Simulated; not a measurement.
# How the conductance of TiC/MgO/NbN changes with thickness, part 4 of 8

Aim: the conductance of TiC/MgO/NbN junctions as the barrier thickens. The lower electrode is TiC rock salt(111), the upper one NbN rock salt(111); the barrier is MgO rock salt(111) (O and Mg faces). In the first transport cell, after relaxation, the nearest pair of electrode and barrier is C–O at 1.33 Å, along the normal, at the lower face and Nb–Mg at 3.12 Å, at a slant, at the upper one. All share a net of side 3.033 Å, which strains the lower electrode by -0.9 %, the upper one by -3.0 % and the barrier by +0.9 %, against typed lattice constants near PBE's. The first steps treat the bulk electrodes alone.

PBE DFT, plane waves, PAW files (the session's first sound run).

So far, transmission at the Fermi level (a spin, zone mean): step 5 (the open system: T(E)) 4.7e-5. Also channels of the lower lead: step 5 0.354.

## 6. Conductance on a fine mesh, atomic planes in the barrier 4, gap between the electrodes 7.53 Å

Level of this step: PBE DFT, plane waves, PAW files; ballistic transmission by layer matching between semi-infinite leads.

System of this step: TiC/MgO/NbN. The cell holds 34 atoms: 8 C, 7 Ti, 2 O, 2 Mg, 8 Nb and 7 N. Cell: a = 3.033 Å, b = 3.033 Å, c = 57.906 Å, α = 90.0°, β = 90.0°, γ = 120.0°. Regions: left electrode, 15 atoms (8 C and 7 Ti); barrier, 4 atoms (2 O and 2 Mg); right electrode, 15 atoms (8 Nb and 7 N). Vacuum lies along c.

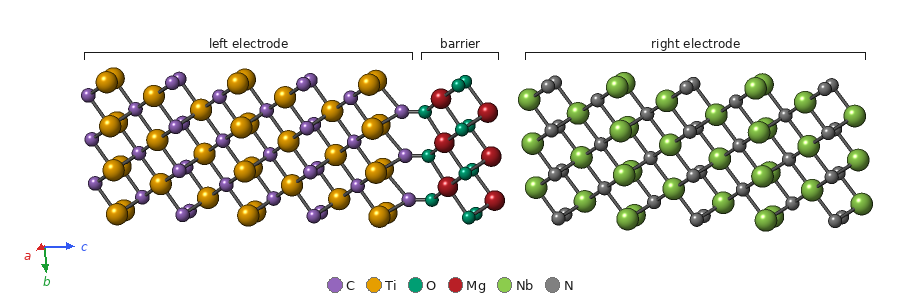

The cell of this step (carbon purple, titanium orange, oxygen teal, magnesium red, niobium green, nitrogen grey). 1×3×1 cells are drawn. Some periodic images of atoms are drawn too.

The conductance needs T(E) within ten thermal energies of the Fermi level, on steps under 1.5 kT, and a finer mesh (30×30), since the current can rest on few wavevectors.

Input file input.yaml:

```yaml
crystal:
  lattice:
    - [3.033, 0.0, 0.0]
    - [-1.5165, 2.6266550497, 0.0]
    - [0.0, 0.0, 57.9060122427]
  atoms:
    - { symbol: C, position: [0.66666667, 0.33333333, 0.1208855476] }
    - { symbol: Ti, position: [0.0, 0.0, 0.1426136147] }
    - { symbol: C, position: [0.33333333, 0.66666667, 0.1643416818] }
    - { symbol: Ti, position: [0.66666667, 0.33333333, 0.186069749] }
    - { symbol: C, position: [0.0, 0.0, 0.2077978161] }
    - { symbol: Ti, position: [0.33333333, 0.66666667, 0.2295258832] }
    - { symbol: C, position: [0.66666667, 0.33333333, 0.2512539503] }
    - { symbol: Ti, position: [0.0, 0.0, 0.2729820174] }
    - { symbol: C, position: [0.33333333, 0.66666667, 0.2947100845] }
    - { symbol: Ti, position: [0.66666667, 0.33333333, 0.3164381516] }
    - { symbol: C, position: [0.0, 0.0, 0.3381662187] }
    - { symbol: Ti, position: [0.33333333, 0.66666667, 0.3598942859] }
    - { symbol: C, position: [0.66666667, 0.33333333, 0.381622353] }
    - { symbol: Ti, position: [0.0, 0.0, 0.4033504201] }
    - { symbol: C, position: [0.33333333, 0.66666667, 0.4290856006] }
    - { symbol: O, position: [0.33333333, 0.66666667, 0.4520679554] }
    - { symbol: Mg, position: [0.66666667, 0.33333333, 0.4713723585] }
    - { symbol: O, position: [0.0, 0.0, 0.4921256863] }
    - { symbol: Mg, position: [0.33333333, 0.66666667, 0.5144767812] }
    - { symbol: Nb, position: [0.66666667, 0.33333333, 0.5590463913] }
    - { symbol: "N", position: [0.0, 0.0, 0.581182726] }
    - { symbol: Nb, position: [0.33333333, 0.66666667, 0.6041005511] }
    - { symbol: "N", position: [0.66666667, 0.33333333, 0.6270183762] }
    - { symbol: Nb, position: [0.0, 0.0, 0.6499362013] }
    - { symbol: "N", position: [0.33333333, 0.66666667, 0.6728540264] }
    - { symbol: Nb, position: [0.66666667, 0.33333333, 0.6957718515] }
    - { symbol: "N", position: [0.0, 0.0, 0.7186896766] }
    - { symbol: Nb, position: [0.33333333, 0.66666667, 0.7416075017] }
    - { symbol: "N", position: [0.66666667, 0.33333333, 0.7645253268] }
    - { symbol: Nb, position: [0.0, 0.0, 0.787443152] }
    - { symbol: "N", position: [0.33333333, 0.66666667, 0.8103609771] }
    - { symbol: Nb, position: [0.66666667, 0.33333333, 0.8332788022] }
    - { symbol: "N", position: [0.0, 0.0, 0.8561966273] }
    - { symbol: Nb, position: [0.33333333, 0.66666667, 0.8791144524] }
kpoints:
  mp_grid: { grid: [12, 12, 1] }
scf:
  occupations: { method: fermi_dirac, width: 0.1 }
  max_iter: 150
hamiltonian:
  xc: pbe
output:
  transmission:
    kmesh: [30, 30]
    e_range: [-0.26, 0.27]
    de: 0.0375
    leads: [[6, 8], [26, 28]]
```

Launch:

```
dft run input.yaml --threads 4 --pin off --max-ram 12288MiB --backend cpu --events-out ev --progress --plain --runs-dir out
```

Numbers of over 12 decimals in the logs are rounded to 6 here.

The program printed:

```text
[...]
Crystal: 34 atoms, lattice volume = 461.317 Å³
Basis set: ecut = 420 eV, 8929 PW (Γ)
Bands: 178, of which v1, the nominal top of the filled ones, is band 144 counted from 1 (143 counted from 0)
Symmetry: 6 space group operations
[...]
k-points: 19 of 144 (time reversal used)
[...]
SCF iter   1: F=—  HF=-63616.912407 eV  |F-HF|=—  |Δ(HF+E_count)|=         —  Δρ=2.90e-2  dr2=6.78e2  ethr=1.77e-3  ⟨swp⟩=7.6  Hψ=15387  notcnv=0
[...]
SCF iter  13: F=-63615.293189 eV  HF=-63615.293189 eV  |F-HF|=3.21e-8  |Δ(HF+E_count)|=   5.39e-9  Δρ=1.45e-6  dr2=4.02e-8  ethr=3.48e-11  ⟨swp⟩=12.6  Hψ=9235  notcnv=0
SCF 1 converged in 13 iterations: F = -63615.293189 eV  dr2 = 4.02e-8
[...]
transmission: 386 of 3822 steps passed
transmission: 772 of 3822 steps passed
[...]
transmission: 3822 of 3822 steps passed
SCF converged after 13 iterations
Free energy (F): -63615.293189 eV
[...]
Internal energy: -63614.792182 eV  (E = F + TS)
E sigma→0 (E₀):  -63615.042686 eV
Entropy (-TS):   -0.501007 eV (-14.736 meV/atom)
Fermi energy:    11.681110 eV
[...]
--- Band table (eV; the first three rows and the last of 19) ---
  k-point 0: bands = [... 140 lower, 11.3926, 11.3926, 11.4904, 11.6804, 11.6804, 11.7757, 11.7757, 11.9578, ... 30 higher]
  k-point 1: bands = [... 140 lower, 11.2573, 11.3082, 11.5636, 11.5705, 11.6068, 11.6310, 11.8598, 11.8920, ... 30 higher]
  k-point 2: bands = [... 140 lower, 11.2471, 11.2480, 11.4428, 11.4557, 11.5045, 11.6995, 11.7952, 11.9024, ... 30 higher]
  k-point 18: bands = [... 140 lower, 11.4137, 11.4799, 11.5564, 11.5670, 12.1072, 12.2315, 12.2656, 12.4972, ... 30 higher]
--- Transmission ---
  basis      : 73 plane waves across, 42 finite elements along
  points     : 91, standing for a mesh of 30 x 30
  filling    : by the input's occupations and mesh, since the crystals that have channels conduct as metals do. If one of these is a semiconductor, that mesh has misplaced its level
[...]
crystal 0  : C1Ti1, at the sites [6, 8], period 2.5164 Å, over 17.61 Å; its Hamiltonian steps by up to 33.0 meV: too much for a lead, lay more layers or, if its atoms are ordered, name the step of that order
[...]
filled         : 9.9 meV under the level at which it is neutral
    channels       : 3.033333e-1 a spin
    conductance    : 3.0659e14 S/m² at 300 K; may be off by some 0.0 % by where its bands' edges are placed, 13.0 % from the k-mesh, 0.8 % from the distance to neutral
    slowest decay  : 0.0051 /Å at (0.1667, 0.0000)
[...]
filled         : 13.4 meV under the level at which it is neutral
    channels       : 1.606667e0 a spin
[...]
slowest decay  : 0.0122 /Å at (0.2333, 0.2333)
  junction   : crystal 0 to crystal 1, 15.91 to 40.14 Å
    transmission   : 6.330073e-4 a spin
    conductance    : 6.6960e11 S/m² at 300 K (5.6990e11 on every other point, 6.5552e11 on every other energy)
    error estimate : 2.1 % from the energy spacing and 0.0 % from band edges of the leads and from resonances (wavevectors taken as independent; lower de), 28.0 % from the k-mesh, 48.5 % from the steps of its leads' Hamiltonians or their offsets (lay more layers), 0.4 % from the distance to neutral
    resistance     : 1.4915e0 Ω µm² beyond half of each lead's own
```

The job ended after 3.2 min (4 threads of Arm Neoverse V1, shared host; peak memory 2.6 GiB; 12 min of CPU time).

Numbers from this step:

```
free energy                                         : -63615.2932 eV
Fermi energy                                        : 11.68 eV
transmission at the Fermi level (a spin, zone mean) : 6.33e-4
channels of the lower lead                          : 0.3033
channels of the upper lead                          : 1.607
potential step in the lower lead                    : 33 meV
ballistic conductance of the lower lead             : 3.07e14 S/m²
ballistic conductance of the upper lead             : 1.58e15 S/m²
junction conductance                                : 6.70e11 S/m²
error estimates by source, in the log's order       : 2.1, 0, 28, 48.5, 0.4 %
resistance-area product beyond the leads            : 1.492 Ω um²
```

One spin. Table of transmission, zone mean by energy, zero at the Fermi level:

| energy (eV) | transmission, zone mean |
| --- | --- |
| -0.260 | 3.7e-4 |
| -0.223 | 3.3e-4 |
| -0.185 | 6.9e-4 |
| -0.147 | 0.00106 |
| -0.110 | 7.5e-4 |
| -0.072 | 6.7e-4 |
| -0.035 | 6.9e-4 |
| 0.003 | 6.3e-4 |
| 0.040 | 6.4e-4 |
| 0.077 | 7.5e-4 |
| 0.115 | 7.7e-4 |
| 0.152 | 7.3e-4 |
| 0.190 | 8.1e-4 |
| 0.228 | 7.4e-4 |
| 0.265 | 7.0e-4 |

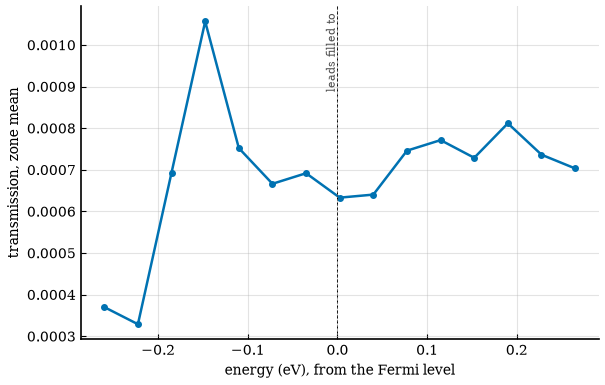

Transmission, zone mean, plotted against energy.

One spin. The open channels, zone mean by energy, zero at the Fermi level:

| energy (eV) | lower lead | upper lead |
| --- | --- | --- |
| -0.260 | 0.313 | 1.69 |
| -0.223 | 0.3 | 1.71 |
| -0.185 | 0.3 | 1.72 |
| -0.147 | 0.313 | 1.75 |
| -0.110 | 0.3 | 1.69 |
| -0.072 | 0.303 | 1.66 |
| -0.035 | 0.31 | 1.61 |
| 0.003 | 0.303 | 1.61 |
| 0.040 | 0.33 | 1.63 |
| 0.077 | 0.333 | 1.66 |
| 0.115 | 0.373 | 1.68 |
| 0.152 | 0.38 | 1.70 |
| 0.190 | 0.407 | 1.70 |
| 0.228 | 0.4 | 1.72 |
| 0.265 | 0.42 | 1.81 |

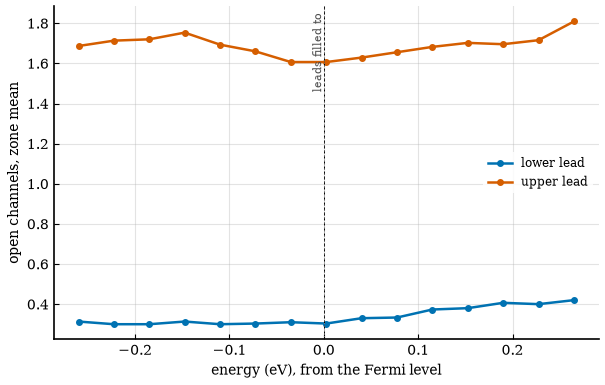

Open channels, zone mean, plotted against energy.

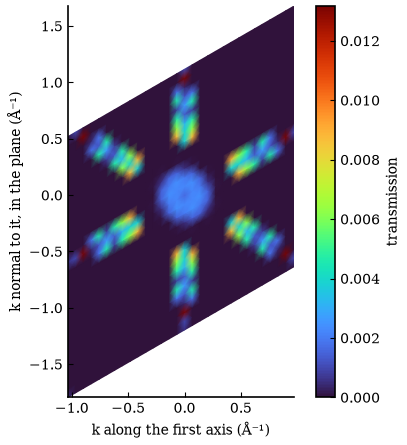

Transmission over k1 and k2. At 0.0025 eV from the Fermi level.

G = 6.7e11 S/m² (1/G = 1.49 Ω µm²). The largest error estimate is 48 %, from the leads' potential steps. In the worse lead the potential repeats within 33 meV, which the program flags as too much for a lead, so G carries that doubt. By hand, Landauer's formula with T at one energy: G = (e²/h) ΣT / A = 3.874e-5 S × 0.00127 / 7.967 Å² = 6.2e11 S/m², with T summed over both spins. The printed value averages T over the Fermi window and is 1.1 times this.

## 7. Conductance on a fine mesh, 36 atoms

System of this step: TiC/MgO/NbN. The cell holds 36 atoms: 8 C, 7 Ti, 3 O, 3 Mg, 8 Nb and 7 N. Its edges and angles: a = 3.033 Å, b = 3.033 Å, c = 60.355 Å, α = 90.0°, β = 90.0°, γ = 120.0°. Regions: left electrode, 15 atoms (8 C and 7 Ti); barrier, 6 atoms (3 O and 3 Mg); right electrode, 15 atoms (8 Nb and 7 N). Vacuum lies along c.

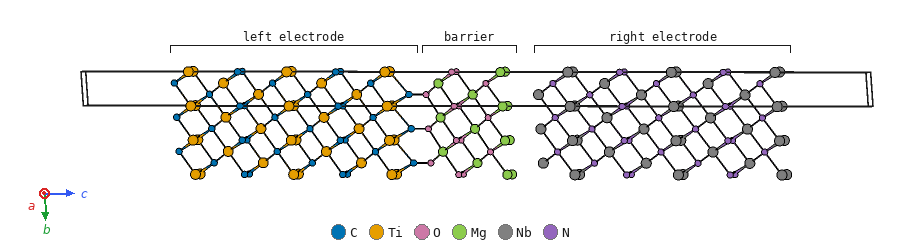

The cell of this step (carbon blue, titanium orange, oxygen pink, magnesium green, niobium grey, nitrogen purple). Bonds to atoms that aren't drawn are left out. 1×3×1 cells are drawn. Some periodic images of atoms are drawn too.

Barrier layers are added or taken out in the middle, and the relaxed faces stay.

Input file input.yaml:

```yaml
crystal:
  lattice:
    - [3.033, 0.0, 0.0]
    - [-1.5165, 2.6266550497, 0.0]
    - [0.0, 0.0, 60.3548238874]
  atoms:
    - { symbol: C, position: [0.66666667, 0.33333333, 0.1159807874] }
    - { symbol: Ti, position: [0.0, 0.0, 0.1368272689] }
    - { symbol: C, position: [0.33333333, 0.66666667, 0.1576737505] }
    - { symbol: Ti, position: [0.66666667, 0.33333333, 0.178520232] }
    - { symbol: C, position: [0.0, 0.0, 0.1993667135] }
    - { symbol: Ti, position: [0.33333333, 0.66666667, 0.220213195] }
    - { symbol: C, position: [0.66666667, 0.33333333, 0.2410596765] }
    - { symbol: Ti, position: [0.0, 0.0, 0.261906158] }
    - { symbol: C, position: [0.33333333, 0.66666667, 0.2827526395] }
    - { symbol: Ti, position: [0.66666667, 0.33333333, 0.303599121] }
    - { symbol: C, position: [0.0, 0.0, 0.3244456025] }
    - { symbol: Ti, position: [0.33333333, 0.66666667, 0.3452920841] }
    - { symbol: C, position: [0.66666667, 0.33333333, 0.3661385656] }
    - { symbol: Ti, position: [0.0, 0.0, 0.3869850471] }
    - { symbol: C, position: [0.33333333, 0.66666667, 0.411676059] }
    - { symbol: O, position: [0.33333333, 0.66666667, 0.4337259373] }
    - { symbol: Mg, position: [0.66666667, 0.33333333, 0.4522470915] }
    - { symbol: O, position: [0.0, 0.0, 0.4721583824] }
    - { symbol: Mg, position: [0.33333333, 0.66666667, 0.4930401781] }
    - { symbol: O, position: [0.66666667, 0.33333333, 0.5127319685] }
    - { symbol: Mg, position: [0.0, 0.0, 0.5341761993] }
    - { symbol: Nb, position: [0.33333333, 0.66666667, 0.5769374605] }
    - { symbol: "N", position: [0.66666667, 0.33333333, 0.5981756447] }
    - { symbol: Nb, position: [0.0, 0.0, 0.6201636115] }
    - { symbol: "N", position: [0.33333333, 0.66666667, 0.6421515782] }
    - { symbol: Nb, position: [0.66666667, 0.33333333, 0.664139545] }
    - { symbol: "N", position: [0.0, 0.0, 0.6861275117] }
    - { symbol: Nb, position: [0.33333333, 0.66666667, 0.7081154785] }
    - { symbol: "N", position: [0.66666667, 0.33333333, 0.7301034453] }
    - { symbol: Nb, position: [0.0, 0.0, 0.752091412] }
    - { symbol: "N", position: [0.33333333, 0.66666667, 0.7740793788] }
    - { symbol: Nb, position: [0.66666667, 0.33333333, 0.7960673455] }
    - { symbol: "N", position: [0.0, 0.0, 0.8180553123] }
    - { symbol: Nb, position: [0.33333333, 0.66666667, 0.840043279] }
    - { symbol: "N", position: [0.66666667, 0.33333333, 0.8620312458] }
    - { symbol: Nb, position: [0.0, 0.0, 0.8840192126] }
kpoints:
  mp_grid: { grid: [12, 12, 1] }
scf:
  occupations: { method: fermi_dirac, width: 0.1 }
  max_iter: 150
hamiltonian:
  xc: pbe
output:
  transmission:
    kmesh: [30, 30]
    e_range: [-0.26, 0.27]
    de: 0.0375
    leads: [[6, 8], [28, 30]]
```

The program printed:

```text
[...]
Crystal: 36 atoms, lattice volume = 480.825 Å³
Basis set: ecut = 420 eV, 9273 PW (Γ)
Bands: 188, of which v1, the nominal top of the filled ones, is band 152 counted from 1 (151 counted from 0)
Symmetry: 6 space group operations
[...]
k-points: 19 of 144 (time reversal used)
[...]
SCF iter   1: F=—  HF=-66111.068954 eV  |F-HF|=—  |Δ(HF+E_count)|=         —  Δρ=2.87e-2  dr2=6.97e2  ethr=1.77e-3  ⟨swp⟩=7.7  Hψ=16348  notcnv=0
[...]
SCF iter  13: F=-66109.424000 eV  HF=-66109.424000 eV  |F-HF|=3.63e-8  |Δ(HF+E_count)|=   4.89e-9  Δρ=1.67e-6  dr2=4.84e-8  ethr=3.30e-11  ⟨swp⟩=12.9  Hψ=9776  notcnv=0
SCF 1 converged in 13 iterations: F = -66109.424000 eV  dr2 = 4.84e-8
[...]
transmission: 422 of 4186 steps passed
transmission: 844 of 4186 steps passed
[...]
transmission: 4186 of 4186 steps passed
SCF converged after 13 iterations
Free energy (F): -66109.424000 eV
[...]
Internal energy: -66108.922995 eV  (E = F + TS)
E sigma→0 (E₀):  -66109.173497 eV
Entropy (-TS):   -0.501004 eV (-13.917 meV/atom)
Fermi energy:    11.652463 eV
[...]
--- Band table (eV; the first three rows and the last of 19) ---
  k-point 0: bands = [... 148 lower, 11.3639, 11.3639, 11.4616, 11.6522, 11.6522, 11.7469, 11.7469, 11.9293, ... 32 higher]
  k-point 1: bands = [... 148 lower, 11.2287, 11.2794, 11.5349, 11.5421, 11.5781, 11.6025, 11.8311, 11.8633, ... 32 higher]
  k-point 2: bands = [... 148 lower, 11.2184, 11.2196, 11.4140, 11.4280, 11.4756, 11.6708, 11.7668, 11.8736, ... 32 higher]
  k-point 18: bands = [... 148 lower, 11.3851, 11.4512, 11.5278, 11.5384, 12.0781, 12.2029, 12.2367, 12.4686, ... 32 higher]
--- Transmission ---
  basis      : 73 plane waves across, 46 finite elements along
  points     : 91, standing for a mesh of 30 x 30
[...]
filled         : 6.9 meV under the level at which it is neutral
    channels       : 3.100000e-1 a spin
[...]
slowest decay  : 0.0218 /Å at (0.3000, 0.0667)
[...]
filled         : 13.4 meV under the level at which it is neutral
    channels       : 1.606667e0 a spin
[...]
slowest decay  : 0.0122 /Å at (0.2333, 0.2333)
  junction   : crystal 0 to crystal 1, 15.71 to 42.59 Å
    transmission   : 7.166646e-5 a spin
[...]
resistance     : 1.3655e1 Ω µm² beyond half of each lead's own
```

Wall time 3.7 min (4 threads); peak memory 2.8 GiB; 14 min of CPU time.

This step gave:

```
free energy                                         : -66109.4240 eV
Fermi energy                                        : 11.65 eV
transmission at the Fermi level (a spin, zone mean) : 7.17e-5
channels of the lower lead                          : 0.31
potential step in the lower lead                    : 33.1 meV
junction conductance                                : 7.32e10 S/m²
error estimates by source, in the log's order       : 2.2, 0.1, 23.2, 55.3, 8.4 %
resistance-area product beyond the leads            : 13.65 Ω um²
```

One spin. Transmission, zone mean against energy, zero at the Fermi level:

| energy (eV) | transmission, zone mean |
| --- | --- |
| -0.260 | 2.2e-5 |
| -0.223 | 2.1e-5 |
| -0.185 | 2.4e-5 |
| -0.147 | 3.6e-5 |
| -0.110 | 3.1e-5 |
| -0.072 | 3.4e-5 |
| -0.035 | 4.7e-5 |
| 0.003 | 7.2e-5 |
| 0.040 | 1.1e-4 |
| 0.077 | 7.8e-5 |
| 0.115 | 6.7e-5 |
| 0.152 | 6.2e-5 |
| 0.190 | 6.2e-5 |
| 0.228 | 5.7e-5 |
| 0.265 | 5.6e-5 |

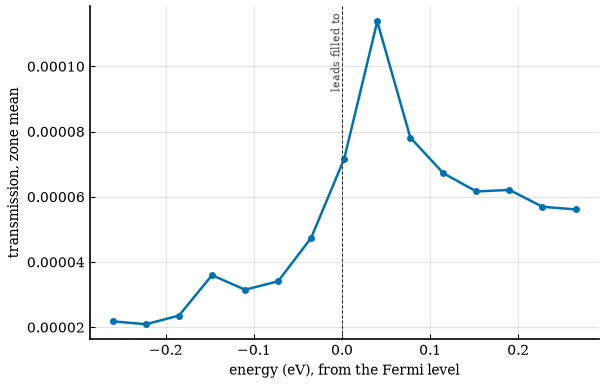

Transmission, zone mean against energy.

One spin. Table of open channels, zone mean by energy, zero at the Fermi level:

| energy (eV) | lower lead | upper lead |
| --- | --- | --- |
| -0.260 | 0.313 | 1.69 |
| -0.223 | 0.3 | 1.71 |
| -0.185 | 0.3 | 1.72 |
| -0.147 | 0.313 | 1.75 |
| -0.110 | 0.3 | 1.69 |
| -0.072 | 0.303 | 1.66 |
| -0.035 | 0.31 | 1.61 |
| 0.003 | 0.31 | 1.61 |
| 0.040 | 0.337 | 1.63 |
| 0.077 | 0.333 | 1.66 |
| 0.115 | 0.373 | 1.68 |
| 0.152 | 0.38 | 1.70 |
| 0.190 | 0.407 | 1.70 |
| 0.228 | 0.407 | 1.72 |
| 0.265 | 0.427 | 1.81 |

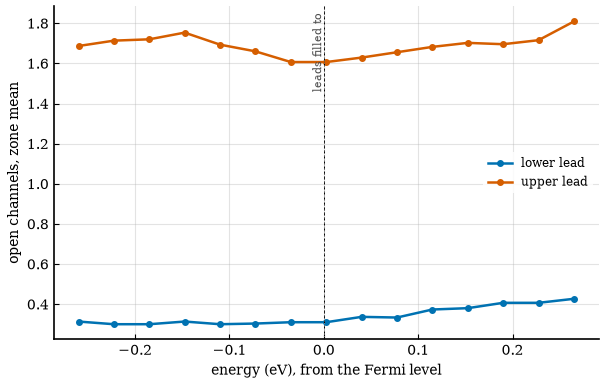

Open channels, zone mean, plotted against energy.

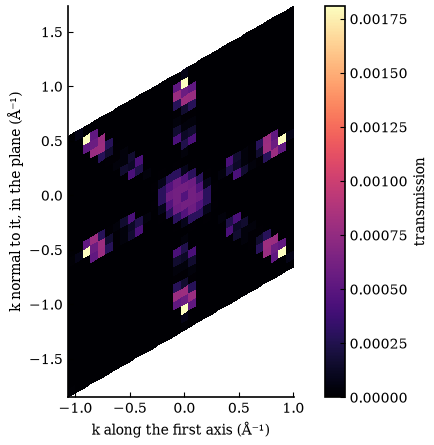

Transmission over k1 and k2. At 0.0025 eV from the Fermi level.

G = 7.3e10 S/m² (1/G = 13.7 Ω µm²), 0.11 times the step before of this kind. The largest error estimate is 55 %, from the leads' potential steps. In the worse lead the potential repeats within 33 meV, which the program flags as too much for a lead, so G carries that doubt.

(Part 4 of 8 ends here.)

[Logs are printed without paths, hosts, clocks, repeated set-up lines and the standing remarks that a program may print on its own settings, such as how far it seeks lower states.]

[Hosts, paths, dates, database ids (printed as entryN), source tags and the programs' standing remarks are cut or masked in the printed files.]
